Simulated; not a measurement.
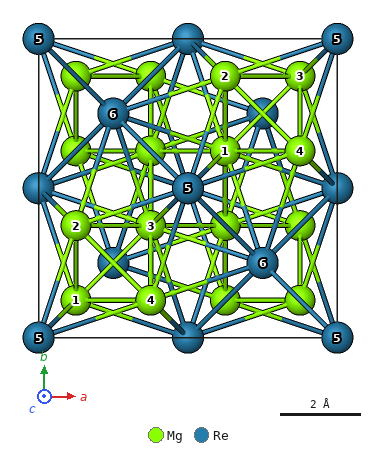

Starting structure of a crystal of Mg$_{2}$Re (built on the cubic Laves (C15)_227 type) (coarse preliminary run). A ball-and-stick model of the conventional cell (4 times the calculation's cell), seen along the c axis. Lengths and directions refer to the drawn axes.

Case: cubic Laves (C15) type (Fd-3m, No. 227).

Theory: DFT PBE, scalar-relativistic, plane waves, PAW.

Input file:
```yaml
crystal:
  lattice:
    - [0.0, 3.735233576, 3.735233576]
    - [3.735233576, 0.0, 3.735233576]
    - [3.735233576, 3.735233576, 0.0]
  atoms:
    - { symbol: Mg, position: [0.625, 0.625, 0.625] }
    - { symbol: Mg, position: [0.125, 0.625, 0.625] }
    - { symbol: Mg, position: [0.625, 0.625, 0.125] }
    - { symbol: Mg, position: [0.625, 0.125, 0.625] }
    - { symbol: Re, position: [0.0, 0.0, 0.0] }
    - { symbol: Re, position: [0.25, 0.25, 0.25] }
basis:
  ecutwfc: 420
kpoints:
  mp_grid: { grid: [4, 4, 4] }
hamiltonian:
  xc: pbe
scf:
  occupations: { method: gaussian, width: 0.1 }
  lower_state_search: "off"
output:
  forces: true
  stress: true
  eigenvalues: true
relax:
  adjacent_minimum: "off"
  f_tol: 0.04
  max_steps: 70
  cell: { stress_tol: 0.4 }
```

Command:
```bash
dft run input.yaml --threads 1 --pin off --max-ram 2560MiB --backend cpu --events-out ev --progress --plain --runs-dir out
```

Question: What does the optimiser find from here?

Answer: No atom moves by more than 0.005 Å relative to the cell. The drawn cell changes as follows: a = b = c 7.470 → 7.357 Å (−1.5 %); the volume changes by −4.5 %. Among the contacts that change: Re5–Re6 3.235 → 3.186 Å, Mg1–Re5 3.097 → 3.050 Å, Mg1–Mg2 2.641 → 2.601 Å. The space group stays Fd-3m (No. 227). After 2 accepted moves (3 points after the start) the energy has fallen by 11.3 meV per atom. All forces vanish by symmetry, so only the cell relaxes. Pressure: −4.38 GPa at the start and −0.09 GPa at the end. The SCF was repeated once at an unchanged geometry on a basis and grid sized afresh for the cell, which shifted the energy by 0.2 meV per atom at most.

Step by step:

```
step  E − E(0), meV/atom  pressure, GPa  volume, Å³/atom                      note
   0                0.00          -4.38           17.371                          
   1              -10.94           1.17           16.393                          
   2              -11.54          -0.09           16.590                          
   3              -11.33          -0.09           16.590  same geometry, new basis
```

Final geometry:

```
Mg Re
1.0
     0.00000    3.67839    3.67839
     3.67839    0.00000    3.67839
     3.67839    3.67839    0.00000
Mg Re
4 2
Direct
  0.62500 0.62500 0.62500
  0.12500 0.62500 0.62500
  0.62500 0.62500 0.12500
  0.62500 0.12500 0.62500
  0.00000 0.00000 0.00000
  0.25000 0.25000 0.25000
```

The end point in the same view:

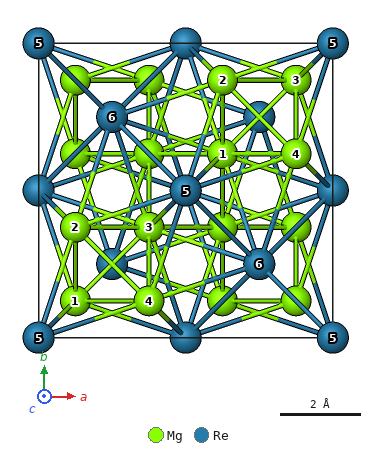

Timing: the PBE cell relaxation behind this (6 atoms in its input) needed 7.6 s on one thread of Arm Neoverse V2, with a peak memory of 0.34 GiB. The host was shared, and the program was a development build.
